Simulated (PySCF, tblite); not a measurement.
# C4H10O: protonation, NMR shifts, part 3 of 3

tblite 0.8.0 and PySCF 2.14.0. Atoms count from 0. Earlier steps stand in the parts before.

### Step 18. NMR shifts (C₄H₁₁O+): GIAO PBE0/pcSseg-1

What the job is given:

```
{"job": {"kind": "nmr", "xc": "PBE0", "basis": "pcSseg-1", "pop": false}, "charge": 1, "multiplicity": 1}
C      2.050785    -0.051362     0.139306
C      0.669951    -0.636088    -0.110578
C     -0.485368     0.272289     0.209791
C     -1.865626    -0.268909    -0.013112
O     -0.299544     1.524480    -0.711521
H      2.822505    -0.805228    -0.066012
H      2.167847     0.266224     1.186307
H      2.261566     0.816235    -0.503148
H      0.562483    -1.012562    -1.144826
H      0.511107    -1.522812     0.527126
H     -0.364973     0.748819     1.193840
H     -2.028841    -1.086599     0.705602
H     -2.649404     0.479695     0.176622
H     -1.987654    -0.690133    -1.022689
H     -0.963281     2.226161    -0.574746
H     -0.261834     1.300176    -1.661123
```

Method: GIAO PBE0/pcSseg-1 NMR shielding, non-relativistic, gas phase.

Output:

```text
coarse grid: 12256 points
cycle   1  E = -233.5904132199  dE =  5.850e-01  |g| = 4.628e-01  |ddm| = 3.159e+00
cycle   2  E = -233.5933933221  dE = -2.980e-03  |g| = 4.685e-01  |ddm| = 7.588e-01
cycle   3  E = -233.6381453890  dE = -4.475e-02  |g| = 6.740e-02  |ddm| = 3.130e-01
cycle   4  E = -233.6388910320  dE = -7.456e-04  |g| = 2.766e-02  |ddm| = 5.677e-02
cycle   5  E = -233.6390420078  dE = -1.510e-04  |g| = 5.001e-03  |ddm| = 1.895e-02
cycle   6  E = -233.6390466622  dE = -4.654e-06  |g| = 1.181e-03  |ddm| = 3.934e-03
final grid: 115136 points
cycle   7  E = -233.6785699222  dE = -3.739e-05  |g| = 9.156e-03  |ddm| = 2.641e-02
cycle   8  E = -233.6785601107  dE =  9.812e-06  |g| = 1.169e-02  |ddm| = 1.351e-02
cycle   9  E = -233.6785891292  dE = -2.902e-05  |g| = 1.037e-03  |ddm| = 7.135e-03
cycle  10  E = -233.6785893295  dE = -2.002e-07  |g| = 1.732e-04  |ddm| = 6.618e-04
cycle  11  E = -233.6785893350  dE = -5.540e-09  |g| = 3.563e-05  |ddm| = 1.452e-04
cycle  12  E = -233.6785893353  dE = -2.420e-10  |g| = 1.605e-05  |ddm| = 4.355e-05
converged SCF energy = -233.6785893353

GIAO shielding tensors (ppm)
atom      isotropic    diamagn.    paramagn.     s11        s22        s33       span
  0 C      173.223     245.590     -72.368    160.846    172.119    186.703     25.857
  1 C      151.709     250.149     -98.440    139.079    146.691    169.357     30.278
  2 C       64.943     253.643    -188.700     -0.603     50.335    145.095    145.698
  3 C      160.831     247.948     -87.117    140.809    157.414    184.271     43.461
  4 O      249.212     391.852    -142.639    203.202    262.061    282.374     79.172
  5 H       29.384      26.745       2.639     24.571     26.408     37.173     12.602
  6 H       29.828      28.289       1.539     25.508     27.370     36.604     11.096
  7 H       29.963      28.843       1.120     25.121     29.176     35.593     10.472
  8 H       29.308      31.739      -2.431     25.057     29.277     33.589      8.532
  9 H       28.954      30.756      -1.802     23.536     28.584     34.742     11.206
 10 H       25.679      32.171      -6.492     23.632     25.323     28.081      4.449
 11 H       28.994      28.078       0.916     24.586     26.430     35.964     11.379
 12 H       29.163      28.216       0.947     25.019     26.755     35.715     10.696
 13 H       29.277      29.208       0.069     25.704     27.765     34.361      8.656
 14 H       26.284      28.923      -2.638     18.591     21.031     39.231     20.640
 15 H       26.966      30.145      -3.179     20.185     23.085     37.627     17.443
```

Wall time 12 s (1 thread of Arm Neoverse V2, shared host); peak memory 0.79 GiB.

The references, computed at this level on geometries of the same kind, shield at (ppm): $^{1}$H TMS 31.27, $^{13}$C TMS 184.4, $^{17}$O H2O 334.6. Their shielding less the atom's gives the shift. The references are single molecules in the gas phase, so shifts against H2O, NH3, PH3, H3PO4 or CFCl3 are not on the usual liquid scales and can be off by tens of ppm. Atoms listed in one row are averaged.

```
        atoms                        environment  σ (ppm)  δ (ppm)
           C2                 sp3 CH bonded to O     64.9    119.5
           C1                            sp3 CH2    151.7     32.7
           C3                      methyl carbon    160.8     23.6
           C0                      methyl carbon    173.2     11.2
          H10  hydrogen on an sp3 CH bonded to O    25.68     5.59
     H14, H15  hydrogen on an oxygen bonded to C    26.62     4.64
           H9             hydrogen on an sp3 CH2    28.95     2.31
H11, H12, H13        hydrogen on a methyl carbon    29.14     2.12
           H8             hydrogen on an sp3 CH2    29.31     1.96
   H5, H6, H7        hydrogen on a methyl carbon    29.72     1.54
           O4            oxygen bonded to C, 2 H    249.2     85.3
```

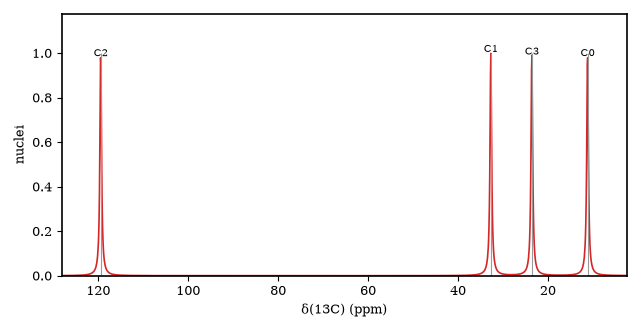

$^{13}$C lines at the computed shifts, without couplings. Lines are broadened to a width of 0.43 ppm (Lorentzian).

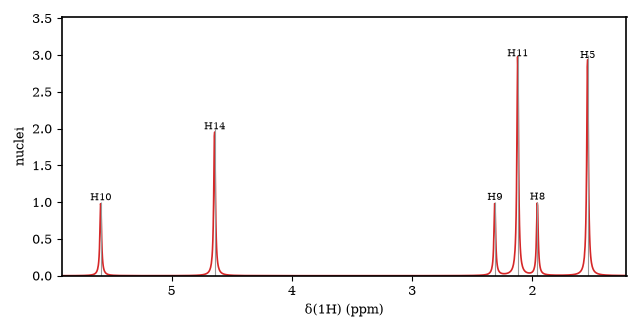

$^{1}$H lines at the computed shifts, without couplings. Lines are broadened to a width of 0.02 ppm (Lorentzian).

### Step 19. Spectra of the species

What the job is given:

```
{"job": {"kind": "pa", "geom": {"xc": "PBE0", "basis": "def2-SVP", "d3": "d3bj", "grid": 1}, "hess": 1, "level": {"xc": "wB97X", "basis": "def2-TZVP", "d3": "d3bj", "solvents": ["N,N-dimethylformamide", "methanol"]}, "spectra": true}, "charge": 0, "multiplicity": 1}
C      2.010951     0.018184     0.148518
C      0.651458    -0.623175    -0.072447
C     -0.511093     0.331429     0.149534
C     -1.859488    -0.352022    -0.012287
O     -0.363793     1.387655    -0.775382
H      2.827270    -0.690426    -0.056925
H      2.124003     0.365548     1.188335
H      2.135016     0.889364    -0.510081
H      0.577396    -1.006182    -1.105135
H      0.520674    -1.490873     0.595287
H     -0.435011     0.722276     1.187618
H     -1.986579    -1.171352     0.711582
H     -2.684505     0.361712     0.145802
H     -1.956568    -0.763553    -1.028932
H     -1.059440     2.030907    -0.608822
```

Output:

```text
nmr CC[C@H](C)O +0: GIAO PBE0/pcSseg-1 NMR shielding, non-relativistic, gas phase
nmr CC[C@H](C)[OH2+] +1: GIAO PBE0/pcSseg-1 NMR shielding, non-relativistic, gas phase
```

Run time: 23 s. Hardware: 1 thread of Arm Neoverse V2, shared host; peak memory 0.79 GiB.

This step only lists the spectra that were run on the species above.

### Step 20. Single point (C4H10O): BLYP/6-31G

Geometry: PBE0-D3(BJ)/def2-SVP.

The job, as its differences from that of step 19:

```diff
@@ -1,2 +1,2 @@
-{"job": {"kind": "pa", "geom": {"xc": "PBE0", "basis": "def2-SVP", "d3": "d3bj", "grid": 1}, "hess": 1, "level": {"xc": "wB97X", "basis": "def2-TZVP", "d3": "d3bj", "solvents": ["N,N-dimethylformamide", "methanol"]}, "spectra": true}, "charge": 0, "multiplicity": 1}
+{"job": {"kind": "sp", "xc": "BLYP", "basis": "6-31G", "grid": 2}, "charge": 0, "multiplicity": 1}
 C      2.010951     0.018184     0.148518
```

Output:

```text
coarse grid: 11632 points
cycle   1  E = -233.3578327737  dE =  3.281e-01  |g| = 8.694e-01  |ddm| = 3.254e+00
cycle   2  E = -232.9566642865  dE =  4.012e-01  |g| = 1.606e+00  |ddm| = 3.217e+00
cycle   3  E = -233.5229265598  dE = -5.663e-01  |g| = 1.814e-01  |ddm| = 2.504e+00
cycle   4  E = -233.5299010368  dE = -6.974e-03  |g| = 6.065e-02  |ddm| = 2.554e-01
cycle   5  E = -233.5307867705  dE = -8.857e-04  |g| = 7.823e-03  |ddm| = 6.630e-02
cycle   6  E = -233.5308054288  dE = -1.866e-05  |g| = 3.448e-03  |ddm| = 1.836e-02
cycle   7  E = -233.5308083133  dE = -2.885e-06  |g| = 6.156e-04  |ddm| = 3.614e-03
final grid: 109760 points
cycle   8  E = -233.4771106400  dE = -1.534e-05  |g| = 8.714e-03  |ddm| = 2.490e-02
cycle   9  E = -233.4770829224  dE =  2.772e-05  |g| = 1.334e-02  |ddm| = 2.222e-02
cycle  10  E = -233.4771308445  dE = -4.792e-05  |g| = 9.571e-04  |ddm| = 1.417e-02
cycle  11  E = -233.4771310113  dE = -1.669e-07  |g| = 2.134e-04  |ddm| = 1.105e-03
cycle  12  E = -233.4771310213  dE = -1.003e-08  |g| = 3.045e-05  |ddm| = 3.164e-04
cycle  13  E = -233.4771310216  dE = -2.256e-10  |g| = 1.050e-05  |ddm| = 4.377e-05
converged SCF energy = -233.4771310216
```

Wall time 4.6 s (1 thread of Arm Neoverse V2, shared host); peak memory 0.58 GiB.

### Step 21. Single point (C4H11O+): BLYP/6-31G

Geometry: PBE0-D3(BJ)/def2-SVP.

What the job is given:

```
{"job": {"kind": "sp", "xc": "BLYP", "basis": "6-31G", "grid": 2}, "charge": 1, "multiplicity": 1}
C      2.050785    -0.051362     0.139306
C      0.669951    -0.636088    -0.110578
C     -0.485368     0.272289     0.209791
C     -1.865626    -0.268909    -0.013112
O     -0.299544     1.524480    -0.711521
H      2.822505    -0.805228    -0.066012
H      2.167847     0.266224     1.186307
H      2.261566     0.816235    -0.503148
H      0.562483    -1.012562    -1.144826
H      0.511107    -1.522812     0.527126
H     -0.364973     0.748819     1.193840
H     -2.028841    -1.086599     0.705602
H     -2.649404     0.479695     0.176622
H     -1.987654    -0.690133    -1.022689
H     -0.963281     2.226161    -0.574746
H     -0.261834     1.300176    -1.661123
```

Output:

```text
coarse grid: 12256 points
cycle   1  E = -233.7577780300  dE =  5.141e-01  |g| = 6.418e-01  |ddm| = 3.249e+00
cycle   2  E = -233.6440357383  dE =  1.137e-01  |g| = 9.606e-01  |ddm| = 1.428e+00
cycle   3  E = -233.8555939114  dE = -2.116e-01  |g| = 1.131e-01  |ddm| = 8.298e-01
cycle   4  E = -233.8581459056  dE = -2.552e-03  |g| = 4.453e-02  |ddm| = 1.424e-01
cycle   5  E = -233.8585993907  dE = -4.535e-04  |g| = 4.709e-03  |ddm| = 4.040e-02
cycle   6  E = -233.8586065953  dE = -7.205e-06  |g| = 2.032e-03  |ddm| = 1.021e-02
final grid: 115136 points
cycle   7  E = -233.8034822797  dE = -1.846e-05  |g| = 9.708e-03  |ddm| = 2.646e-02
cycle   8  E = -233.8034519935  dE =  3.029e-05  |g| = 1.426e-02  |ddm| = 2.389e-02
cycle   9  E = -233.8035079312  dE = -5.594e-05  |g| = 5.638e-04  |ddm| = 1.481e-02
cycle  10  E = -233.8035079902  dE = -5.900e-08  |g| = 2.680e-04  |ddm| = 6.793e-04
cycle  11  E = -233.8035080049  dE = -1.469e-08  |g| = 4.464e-05  |ddm| = 2.659e-04
cycle  12  E = -233.8035080054  dE = -4.481e-10  |g| = 1.263e-05  |ddm| = 5.002e-05
converged SCF energy = -233.8035080054
```

Run time: 4.8 s. Hardware: 1 thread of Arm Neoverse V2, shared host; peak memory 0.58 GiB.

### Step 22. Single point (C4H10O): BLYP/6-31G in toluene

Geometry: PBE0-D3(BJ)/def2-SVP.

What the job is given:

```
{"job": {"kind": "sp", "xc": "BLYP", "basis": "6-31G", "grid": 2, "solvent": "toluene"}, "charge": 0, "multiplicity": 1}
C      2.010951     0.018184     0.148518
C      0.651458    -0.623175    -0.072447
C     -0.511093     0.331429     0.149534
C     -1.859488    -0.352022    -0.012287
O     -0.363793     1.387655    -0.775382
H      2.827270    -0.690426    -0.056925
H      2.124003     0.365548     1.188335
H      2.135016     0.889364    -0.510081
H      0.577396    -1.006182    -1.105135
H      0.520674    -1.490873     0.595287
H     -0.435011     0.722276     1.187618
H     -1.986579    -1.171352     0.711582
H     -2.684505     0.361712     0.145802
H     -1.956568    -0.763553    -1.028932
H     -1.059440     2.030907    -0.608822
```

Output:

```text
final grid: 109760 points
cycle   1  E = -233.4803648941  dE = -7.909e-05  |g| = 1.877e-02  |ddm| = 8.827e-02
cycle   2  E = -233.4801970930  dE =  1.678e-04  |g| = 3.587e-02  |ddm| = 6.279e-02
cycle   3  E = -233.4804461645  dE = -2.491e-04  |g| = 2.100e-03  |ddm| = 3.559e-02
cycle   4  E = -233.4804473758  dE = -1.211e-06  |g| = 9.466e-04  |ddm| = 4.135e-03
cycle   5  E = -233.4804476088  dE = -2.331e-07  |g| = 8.236e-05  |ddm| = 1.104e-03
cycle   6  E = -233.4804476109  dE = -2.049e-09  |g| = 1.742e-05  |ddm| = 1.499e-04
converged SCF energy = -233.4804476109
```

It took 2.9 s on 1 thread of Arm Neoverse V2, shared host; peak memory 0.62 GiB.

### Step 23. Single point (C₄H₁₁O+): BLYP/6-31G in toluene

Geometry: PBE0-D3(BJ)/def2-SVP.

What the job is given:

```
{"job": {"kind": "sp", "xc": "BLYP", "basis": "6-31G", "grid": 2, "solvent": "toluene"}, "charge": 1, "multiplicity": 1}
C      2.050785    -0.051362     0.139306
C      0.669951    -0.636088    -0.110578
C     -0.485368     0.272289     0.209791
C     -1.865626    -0.268909    -0.013112
O     -0.299544     1.524480    -0.711521
H      2.822505    -0.805228    -0.066012
H      2.167847     0.266224     1.186307
H      2.261566     0.816235    -0.503148
H      0.562483    -1.012562    -1.144826
H      0.511107    -1.522812     0.527126
H     -0.364973     0.748819     1.193840
H     -2.028841    -1.086599     0.705602
H     -2.649404     0.479695     0.176622
H     -1.987654    -0.690133    -1.022689
H     -0.963281     2.226161    -0.574746
H     -0.261834     1.300176    -1.661123
```

Output:

```text
final grid: 115136 points
cycle   1  E = -233.8643161435  dE = -5.760e-04  |g| = 1.558e-02  |ddm| = 1.771e-01
cycle   2  E = -233.8643033709  dE =  1.277e-05  |g| = 1.986e-02  |ddm| = 6.230e-02
cycle   3  E = -233.8644102726  dE = -1.069e-04  |g| = 3.437e-03  |ddm| = 2.543e-02
cycle   4  E = -233.8644126856  dE = -2.413e-06  |g| = 1.209e-03  |ddm| = 4.042e-03
cycle   5  E = -233.8644129734  dE = -2.878e-07  |g| = 2.083e-04  |ddm| = 1.019e-03
cycle   6  E = -233.8644129855  dE = -1.212e-08  |g| = 2.692e-05  |ddm| = 3.048e-04
cycle   7  E = -233.8644129857  dE = -1.758e-10  |g| = 1.071e-05  |ddm| = 3.584e-05
converged SCF energy = -233.8644129857
```

Run time: 3.3 s. Hardware: 1 thread of Arm Neoverse V2, shared host; peak memory 0.66 GiB.

### Step 24. Protonation: BLYP/6-31G

This step combines the energies above: geometries from PBE0-D3(BJ)/def2-SVP, zero-point and thermal terms from PBE0-D3(BJ)/def2-SVP.

What the job is given:

```
{"job": {"kind": "pa", "geom": {"xc": "PBE0", "basis": "def2-SVP", "d3": "d3bj", "grid": 1}, "hess": 1, "level": {"xc": "BLYP", "basis": "6-31G", "solvents": ["toluene"]}}, "charge": 0, "multiplicity": 1}
C      2.010951     0.018184     0.148518
C      0.651458    -0.623175    -0.072447
C     -0.511093     0.331429     0.149534
C     -1.859488    -0.352022    -0.012287
O     -0.363793     1.387655    -0.775382
H      2.827270    -0.690426    -0.056925
H      2.124003     0.365548     1.188335
H      2.135016     0.889364    -0.510081
H      0.577396    -1.006182    -1.105135
H      0.520674    -1.490873     0.595287
H     -0.435011     0.722276     1.187618
H     -1.986579    -1.171352     0.711582
H     -2.684505     0.361712     0.145802
H     -1.956568    -0.763553    -1.028932
H     -1.059440     2.030907    -0.608822
```

Output (the driver's rows laid out field by field):

```text
protonation site by site, BLYP/6-31G // PBE0-D3(BJ)/def2-SVP

row 1
  formula                 C4H11O
  charge                  1
  multiplicity            1
  smiles                  CC[C@H](C)[OH2+]
  kept                    yes
  pieces                  1
  point_group             C1
  atom                    4
  element                 O
  electronic              856.9
  enthalpy                830.42
  free_energy             800.75
  solution                toluene 951.95
  share_gas               1.0
  share_solution          toluene 1.0
```

Run time: 16 s. Hardware: 1 thread of Arm Neoverse V2, shared host; peak memory 0.65 GiB.

Energy given off on adding a proton (kJ/mol, gas phase, 298 K for the thermal columns):

```
site           product  electronic  enthalpy  free energy
  O4  CC[C@H](C)[OH2+]       856.9     830.4        800.8
```

Free energies in a continuum (kJ/mol, same sign; the bare proton is left unsolvated, so these are no solution acidities or basicities): toluene: O4 952.0.

### Step 25. What came out

This closing draws on all 3 parts.

```
                                                                   quantity                                   value
                                  strongest single infrared mode (GFN2-xTB)                    290 cm⁻¹, 135 km/mol
                                               zero-point energy (GFN2-xTB)                           84.1 kcal/mol
                                                                point group                                      C1
                                       rotational constants (main isotopes)                    8.20, 3.47, 2.70 GHz
                         proton affinity (−ΔH), O4 (wB97X-D3(BJ)/def2-TZVP)                            810.2 kJ/mol
                                $^{13}$C shifts against TMS (PBE0/pcSseg-1)              69.9, 33.8, 27.9, 13.2 ppm
$^{1}$H shifts against TMS (PBE0/pcSseg-1, means over atoms taken as alike)  3.45, 1.24, 1.11, 1.10, 1.09, 0.04 ppm
                                $^{17}$O shifts against H2O (PBE0/pcSseg-1)                                66.1 ppm
                                     proton affinity (−ΔH), O4 (BLYP/6-31G)                            830.4 kJ/mol
```

In words: No mode is imaginary among the 39: a minimum at this level. The strongest single mode, at 290 cm⁻¹, moves mainly H14. Unscaled tight-binding wavenumbers are off by several per cent, some by more. Its intensities can rank the bands wrongly. The optimisation took 3 steps and gained 0.042 eV; among the close pairs (by a distance rule), C3–H11 changed most, from 1.086 to 1.101 Å (PBE0/def2-SVP). The proton affinity (−ΔH) at O4 is 810.2 kJ/mol at wB97X-D3(BJ)/def2-TZVP; zero-point and thermal terms move it by -26.4 kJ/mol from the electronic value. The most deshielded carbon is C2 (sp3 CH bonded to O), at 69.9 ppm: deshielded by the electronegative neighbour. H10 (hydrogen on an sp3 CH bonded to O) lies farthest downfield among hydrogen, at 3.45 ppm; its carbon carries O, which withdraws density. At PBE0/pcSseg-1: The widest tensor belongs to O4: span 62 ppm, with a paramagnetic part of -121 ppm.
